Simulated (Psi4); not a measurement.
# CIF2 (SMILES F[C](F)I): levels of theory compared

Wanted: a comparison of 4 runs (U-r2SCAN/def2-SVP, UB3LYP/def2-SVP, UM06-L/def2-SVP, UPBE0/def2-SVP) of CIF2. 

The results are computed with Psi4 1.11.

6 further runs of the same task are left out: 5 that didn't finish, 1 set aside as unsound or not needed.

## (1) The molecule

CIF2 has 4 atoms, charge 0, and is taken as a doublet. As SMILES, `F[C](F)I`. The C2–I4 distance was set to 2.748 Å, away from the relaxed value.

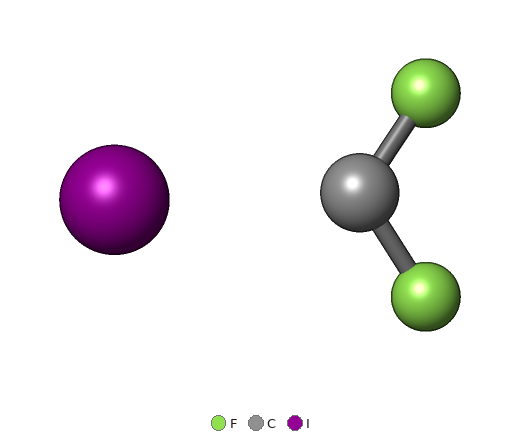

The structure, seen from a chosen angle (fluorine green, carbon grey, iodine purple).

## (2) Energy and gradient at U-r2SCAN/def2-SVP (core potential) (run 1)

The input, cf2i.xyz:

```xyz
4
CF2I
F      1.450903    -0.338335     1.053395
C      0.186803    -0.521935     0.747295
F     -0.013397    -1.778135     0.419895
I     -0.850600     1.309900    -1.018500
```

The input, run.py:

```python
import numpy as np
from ase.calculators.psi4 import Psi4
from ase.io import read

atoms = read('cf2i.xyz')
calc = Psi4(atoms=atoms, method='r2scan', basis='def2-SVP', memory='1600MB', num_threads=1, charge=0, multiplicity=2, label='cf2i', reference='uks')
calc.psi4.set_options({'puream': True, 'e_convergence': 1e-09, 'd_convergence': 1e-08, 'scf_type': 'pk', 'dft_radial_points': 99, 'dft_spherical_points': 590, 'maxiter': 200})
atoms.calc = calc

forces = atoms.get_forces()
print(f'energy: {atoms.get_potential_energy():.6f} eV')
print('forces / eV A^-1')
print(np.round(forces, 5))
```

Launch:

```
$ python run.py
```

cf2i.dat:

```text
[...]
    !!!  WARNING: ECP capability is in beta. Please check occupations closely.  !!!
[...]
  Running in c1 symmetry.
[...]
  Nuclear repulsion =  160.225167931262206
[...]
  Multiplicity = 2
[...]
  Nalpha       = 25
  Nbeta        = 24
[...]
    Number of basis functions: 68
[...]
   @UKS iter   1:  -534.89303906411419   -2.80577e+00   9.36826e-03 DIIS/ADIIS
[...]
   @UKS iter  18:  -535.21734012802119   -1.25056e-12   8.13189e-09 DIIS
[...]
   @S^2 Observed:                7.860873303E-01
[...]
    Orbital Energies [Eh]
    ---------------------
    Alpha Occupied:
       1A    -24.598843     2A    -24.598835     3A    -10.297117
       4A     -6.788532     5A     -4.813639     6A     -4.796194
       7A     -4.795329     8A     -1.863488     9A     -1.859035
      10A     -1.858349    11A     -1.844111    12A     -1.844103
      13A     -1.296194    14A     -1.231322    15A     -0.687508
      16A     -0.653874    17A     -0.591697    18A     -0.541783
      19A     -0.529511    20A     -0.464006    21A     -0.439857
      22A     -0.352380    23A     -0.257183    24A     -0.248987
      25A     -0.248870
    Alpha Virtual:
[...]
  @UKS Final Energy:  -535.21734012802119
   => Energetics <=
    Nuclear Repulsion Energy =            160.2251679312622059
    One-Electron Energy =               -1165.4564664907084079
    Two-Electron Energy =                 518.4209909660521589
    DFT Exchange-Correlation Energy =     -48.4070325346270636
    Empirical Dispersion Energy =           0.0000000000000000
    VV10 Nonlocal Energy =                  0.0000000000000000
    Total Energy =                       -535.2173401280211920
[...]
 Multipole Moments:
 ------------------------------------------------------------------------------------
     Multipole            Electronic (a.u.)      Nuclear  (a.u.)        Total (a.u.)
 ------------------------------------------------------------------------------------
 L = 1.  Multiply by 2.5417464519 to convert [e a0] to [Debye]
 Dipole X            :        -27.1067718           27.4151962            0.3084243
 Dipole Y            :         42.2411770          -42.7164527           -0.4752758
 Dipole Z            :        -33.3560303           33.7232881            0.3672578
 Magnitude           :                                                    0.6751970
[...]
  -Total Gradient:
     Atom            X                  Y                   Z
    ------   -----------------  -----------------  -----------------
       1        0.020233811496     0.006373565169     0.007969791816
       2       -0.001934970625    -0.003635367942     0.012712000778
       3       -0.007572707123    -0.020958310110    -0.004059112587
       4       -0.010905206123     0.018306377062    -0.016404850725
[...]
```

Standard output:

```text
energy: -14564.005649 eV
forces / eV A^-1
[[-1.04046 -0.32774 -0.40982]
 [ 0.0995   0.18694 -0.65368]
 [ 0.3894   1.07772  0.20873]
 [ 0.56077 -0.94135  0.84357]]
```

Run time: 21 s. Hardware: 1 thread of Intel Xeon 6975P-C (Granite Rapids), shared host; peak memory 1.1 GiB.

## (3) A single-point energy at UB3LYP/def2-SVP (core potential) (run 2)

The input, run.py:

```python
import psi4

psi4.set_memory(1600000000)
psi4.set_num_threads(1)
psi4.set_output_file('cf2i.out', False)

geom = psi4.geometry("""
0 2
F      2.74180930    -0.63936049     1.99062805
C      0.35300651    -0.98631420     1.41218288
F     -0.02531666    -3.36018816     0.79348655
I     -1.60740104     2.47535225    -1.92468606
units bohr
symmetry c1
no_reorient
no_com
""")

options = {'reference': 'uks', 'puream': True, 'e_convergence': 1e-09, 'd_convergence': 1e-08, 'scf_type': 'pk', 'dft_radial_points': 99, 'dft_spherical_points': 590, 'maxiter': 200}
psi4.set_options(options)

e_tot = psi4.energy('b3lyp/def2-SVP', molecule=geom)
print('E =', round(e_tot, 9))
```

Launch:

```
$ python run.py
```

cf2i.out:

```text
[...]
    !!!  WARNING: ECP capability is in beta. Please check occupations closely.  !!!
[...]
  Running in c1 symmetry.
[...]
  Nuclear repulsion =  160.225168109744573
[...]
  Multiplicity = 2
[...]
  Nalpha       = 25
  Nbeta        = 24
[...]
    Number of basis functions: 68
[...]
   @UKS iter   1:  -534.97204284880695   -2.89611e+00   9.56436e-03 DIIS/ADIIS
[...]
   @UKS iter  17:  -535.29936567170580   -2.72848e-12   6.92464e-09 DIIS
[...]
   @S^2 Observed:                7.838971828E-01
[...]
    Orbital Energies [Eh]
    ---------------------
    Alpha Occupied:
       1A    -24.790265     2A    -24.790258     3A    -10.434378
       4A     -6.847007     5A     -4.876184     6A     -4.858178
       7A     -4.857406     8A     -1.922519     9A     -1.917867
      10A     -1.917221    11A     -1.902543    12A     -1.902536
      13A     -1.335801    14A     -1.269894    15A     -0.725524
      16A     -0.689106    17A     -0.630275    18A     -0.581298
      19A     -0.571365    20A     -0.504360    21A     -0.482867
      22A     -0.380397    23A     -0.274686    24A     -0.269946
      25A     -0.269200
    Alpha Virtual:
[...]
  @UKS Final Energy:  -535.29936567170580
   => Energetics <=
    Nuclear Repulsion Energy =            160.2251681097445726
    One-Electron Energy =               -1165.5550683914516412
    Two-Electron Energy =                 509.2798724011707350
    DFT Exchange-Correlation Energy =     -39.2493377911694168
    Empirical Dispersion Energy =           0.0000000000000000
    VV10 Nonlocal Energy =                  0.0000000000000000
    Total Energy =                       -535.2993656717058002
[...]
 Multipole Moments:
 ------------------------------------------------------------------------------------
     Multipole            Electronic (a.u.)      Nuclear  (a.u.)        Total (a.u.)
 ------------------------------------------------------------------------------------
 L = 1.  Multiply by 2.5417464519 to convert [e a0] to [Debye]
 Dipole X            :         13.9045449          -13.6185532            0.2859917
 Dipole Y            :        -20.4007812           19.9699832           -0.4307980
 Dipole Z            :         14.9050346          -14.5870228            0.3180118
 Magnitude           :                                                    0.6070500
[...]
```

Standard output:

```text
E = -535.299365672
```

Wall time 9.6 s (1 thread of Intel Xeon 6975P-C (Granite Rapids), shared host); peak memory 0.6 GiB.

Run 3 isn't shown in full; the table further down has it.

## (4) Energy and gradient at UPBE0/def2-SVP (core potential) (run 4)

The input, cf2i.py:

```python
import psi4

psi4.set_memory('1600 MB')
psi4.set_num_threads(1)
psi4.core.set_output_file('run.log', False)

m = psi4.geometry("""
0 2
F      1.450903    -0.338335     1.053395
C      0.186803    -0.521935     0.747295
F     -0.013397    -1.778135     0.419895
I     -0.850600     1.309900    -1.018500
symmetry c1
""")

psi4.set_options({
    'basis': 'def2-SVP',
    'reference': 'uks',
    'puream': True,
    'e_convergence': 1e-09,
    'd_convergence': 1e-08,
    'scf_type': 'pk',
    'dft_radial_points': 99,
    'dft_spherical_points': 590,
    'maxiter': 200,
})

energy_value, wavefunction = psi4.gradient("PBE0", return_wfn=True)
print('gradient / Eh bohr^-1')
print(energy_value.np.round(6))
print(f'energy = {wavefunction.energy():.10f} Eh')
for k, v in sorted(psi4.core.scalar_variables().items()):
    print(f'{k:45s} {v:18.10f}')
```

Launch:

```
$ python cf2i.py
```

run.log:

```text
[...]
    !!!  WARNING: ECP capability is in beta. Please check occupations closely.  !!!
[...]
  Running in c1 symmetry.
[...]
  Nuclear repulsion =  160.225167931262206
[...]
  Multiplicity = 2
[...]
  Nalpha       = 25
  Nbeta        = 24
[...]
    Number of basis functions: 68
[...]
   @UKS iter   1:  -534.67870960173207   -2.97768e+00   9.27554e-03 DIIS/ADIIS
[...]
   @UKS iter  17:  -534.98237297695971   -4.88853e-12   7.64048e-09 DIIS
[...]
   @S^2 Observed:                7.985864199E-01
[...]
    Orbital Energies [Eh]
    ---------------------
    Alpha Occupied:
       1A    -24.876896     2A    -24.876889     3A    -10.485658
       4A     -6.904180     5A     -4.924305     6A     -4.905613
       7A     -4.904948     8A     -1.949461     9A     -1.944577
      10A     -1.944018    11A     -1.928731    12A     -1.928726
      13A     -1.369247    14A     -1.302402    15A     -0.747926
      16A     -0.706238    17A     -0.648676    18A     -0.600248
      19A     -0.588953    20A     -0.520794    21A     -0.499392
      22A     -0.394975    23A     -0.287459    24A     -0.282064
      25A     -0.281772
    Alpha Virtual:
[...]
  @UKS Final Energy:  -534.98237297695971
   => Energetics <=
    Nuclear Repulsion Energy =            160.2251679312622059
    One-Electron Energy =               -1165.4243935066651829
    Two-Electron Energy =                 506.8249147277805946
    DFT Exchange-Correlation Energy =     -36.6080621293372772
    Empirical Dispersion Energy =           0.0000000000000000
    VV10 Nonlocal Energy =                  0.0000000000000000
    Total Energy =                       -534.9823729769597094
[...]
 Multipole Moments:
 ------------------------------------------------------------------------------------
     Multipole            Electronic (a.u.)      Nuclear  (a.u.)        Total (a.u.)
 ------------------------------------------------------------------------------------
 L = 1.  Multiply by 2.5417464519 to convert [e a0] to [Debye]
 Dipole X            :        -27.1314925           27.4151962            0.2837036
 Dipole Y            :         42.2820939          -42.7164527           -0.4343588
 Dipole Z            :        -33.3918948           33.7232881            0.3313933
 Magnitude           :                                                    0.6156109
[...]
  -Total Gradient:
     Atom            X                  Y                   Z
    ------   -----------------  -----------------  -----------------
       1        0.029213770194     0.009676301656     0.010078147069
       2       -0.008659131900     0.003468486551     0.012108344462
       3       -0.010792909074    -0.029651654674    -0.007228864392
       4       -0.009765733839     0.016514889790    -0.014966599520
[...]
```

The script printed:

```text
gradient / Eh bohr^-1
[[ 0.029214  0.009676  0.010078]
 [-0.008659  0.003468  0.012108]
 [-0.010793 -0.029652 -0.007229]
 [-0.009766  0.016515 -0.014967]]
energy = -534.9823729770 Eh
CURRENT ENERGY                                   -534.9823729770
CURRENT REFERENCE ENERGY                         -534.9823729770
DD SOLVATION ENERGY                                 0.0000000000
DFT FUNCTIONAL TOTAL ENERGY                      -534.9823729770
DFT TOTAL ENERGY                                 -534.9823729770
DFT VV10 ENERGY                                     0.0000000000
DFT XC ENERGY                                     -36.6080621293
GRID ELECTRONS ALPHA                               24.9999998635
GRID ELECTRONS BETA                                23.9999998813
GRID ELECTRONS TOTAL                               48.9999997448
NUCLEAR REPULSION ENERGY                          160.2251679313
ONE-ELECTRON ENERGY                             -1165.4243935067
PCM POLARIZATION ENERGY                             0.0000000000
PE ENERGY                                           0.0000000000
SCF ITERATION ENERGY                             -534.9823729770
SCF ITERATIONS                                     17.0000000000
SCF TOTAL ENERGY                                 -534.9823729770
TWO-ELECTRON ENERGY                               506.8249147278
XC GRID RADIAL POINTS                              99.0000000000
XC GRID SPHERICAL POINTS                          590.0000000000
XC GRID TOTAL POINTS                           219286.0000000000
```

It took 11 s on 1 thread of Intel Xeon 6975P-C (Granite Rapids), shared host; peak memory 0.59 GiB.

## (5) The series

```
run                               level      task  energy (Eh)  dipole moment (D)  HOMO energy (eV)  LUMO energy (eV)  wall time
  1  U-r2SCAN/def2-SVP (core potential)  gradient  -535.217340               1.72             -6.56             -5.07       21 s
  2    UB3LYP/def2-SVP (core potential)    energy  -535.299366               1.54             -7.14             -4.64      9.6 s
  3    UM06-L/def2-SVP (core potential)    energy  -535.343828               1.46             -6.37             -5.12       15 s
  4     UPBE0/def2-SVP (core potential)  gradient  -534.982373               1.56             -7.44             -4.40       11 s
```

## (6) Outcome

| quantity | value |
| --- | --- |
| run 4: total energy | -534.98237 Eh |
| run 4: dipole moment | 1.56 D |
| run 4: HOMO energy (highest over α and β) | -7.44 eV |
| run 4: LUMO energy (lowest over α and β) | -4.40 eV |
| run 4: ⟨S²⟩ | 0.799 |
| run 4: largest force on an atom | 1.665 eV/Å |

The dipole moment (its size) runs from 1.46 D (UM06-L/def2-SVP) to 1.72 D (U-r2SCAN/def2-SVP). Totals of different functionals can't be ranked against each other. All runs together took 57 s, the longest 21 s.
